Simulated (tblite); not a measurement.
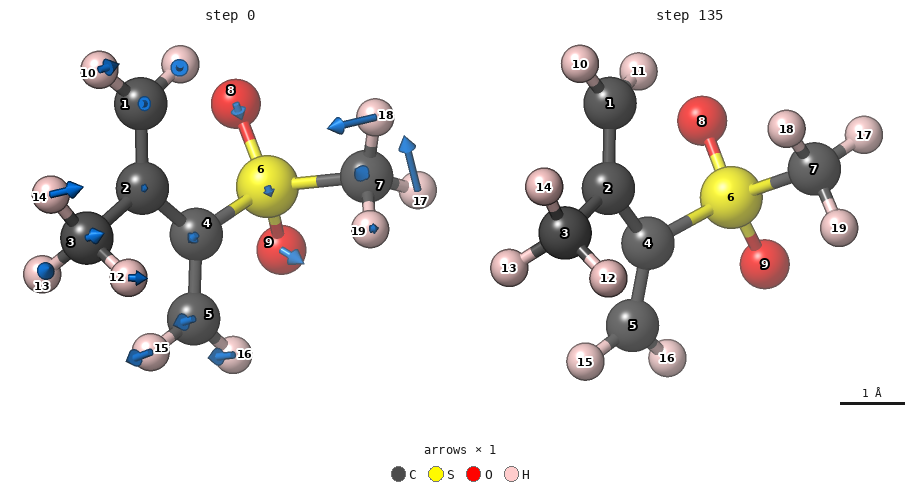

The structure of C6H10O2S before (left) and after (right) a relaxation, at one scale. The blue arrows give the displacements, at their true length.

Style: ball-and-stick. Shown from a free direction.

All numbers below come from GFN2-xTB geometry optimisation, gas phase in tblite. 

Q: What changed between the two?

A: Over 135 geometry steps the energy falls by 16.4 kcal/mol. The largest move after the best rigid fit is that of H17, 1.03 Å. By element the largest moves are H 1.03 Å, O 0.49 Å, C 0.48 Å, S 0.19 Å. Among the contacts that change: S6–O9 1.514 → 1.438 Å, C4–S6 1.744 → 1.818 Å, S6–O8 1.495 → 1.439 Å, S6–C7 1.767 → 1.821 Å. Among the angles between lasting bonds that change: C2–C4–C5 118.7° → 127.2°, O8–S6–O9 109.5° → 117.0°, S6–C7–H18 115.4° → 108.8°. Groups turn about S6–C7 by about 35°, C4–S6 by about 25°, C2–C4 by about 20°.

The GFN2-xTB geometry optimisation behind this (19 atoms in its input) took 0.84 s of wall time on one thread of Intel Xeon 6975P-C, with a peak memory of 0.18 GiB. The host was shared, so the time is rough.
